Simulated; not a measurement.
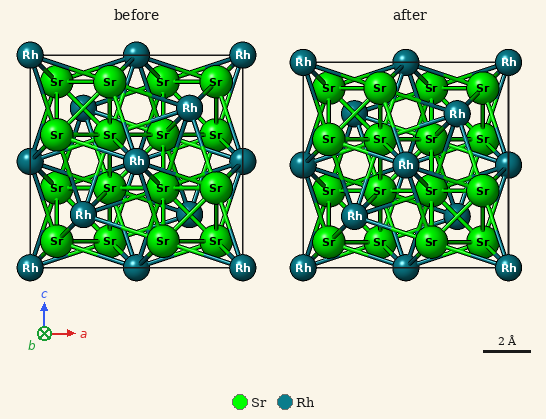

The structure of solid Sr₂Rh (built on the cubic Laves (C15)_227 type) before (left) and after (right) a relaxation, at one scale.

The picture is a ball-and-stick view of the conventional cell (4 times the calculation's cell), seen along the b axis. Lengths and directions refer to the drawn axes.

Computed with an electronic-structure code, DFT r2SCAN, scalar-relativistic, plane waves, PAW; settings changed.

Input
```yaml
crystal:
  lattice:
    - [0.0, 4.6081302548, 4.6081302548]
    - [4.6081302548, 0.0, 4.6081302548]
    - [4.6081302548, 4.6081302548, 0.0]
  atoms:
    - { symbol: Sr, position: [0.625, 0.625, 0.625] }
    - { symbol: Sr, position: [0.125, 0.625, 0.625] }
    - { symbol: Sr, position: [0.625, 0.625, 0.125] }
    - { symbol: Sr, position: [0.625, 0.125, 0.625] }
    - { symbol: Rh, position: [0.0, 0.0, 0.0] }
    - { symbol: Rh, position: [0.25, 0.25, 0.25] }
basis:
  ecutwfc: 500
kpoints:
  mp_grid: { grid: [8, 8, 8] }
hamiltonian:
  xc: r2scan
scf:
  occupations: { method: gaussian, width: 0.1 }
  lower_state_search: standard
output:
  forces: true
  eigenvalues: true
  stress: true
relax:
  adjacent_minimum: "off"
  f_tol: 0.01
  max_steps: 80
  cell: { stress_tol: 0.05 }
```

Run as
```bash
dft run input.yaml --threads 1 --pin off --max-ram 2560MiB --backend cpu --events-out ev --progress --plain --runs-dir out
```

Q: What changed between the two?

A: Over 3 accepted moves (4 points after the start) the energy falls by 0.125 eV per cell of the calculation. All forces vanish by symmetry, so only the cell relaxes. Pressure: −1.87 GPa at the start and 0.00 GPa at the end. At 1 point the geometry stayed and the basis and grid were re-selected for the new cell (energy shift of 1.7 meV per cell of the calculation at most each time). No atom moves by more than 0.005 Å relative to the cell. The drawn cell changes as follows: a = b = c 9.216 → 8.901 Å (−3.4 %); the volume changes by −9.9 %. Near-neighbour distances that change, for instance: Sr1–Rh5 3.821 → 3.690 Å, Sr1–Sr2 3.258 → 3.147 Å. The space group stays Fd-3m (No. 227).

Cost: the run behind this (6 atoms in its input) needed 47 s of wall time on one thread of AMD EPYC 9B45 (Zen 5), with a peak memory of 1.1 GiB. The host was shared with other jobs. The program was a development build.
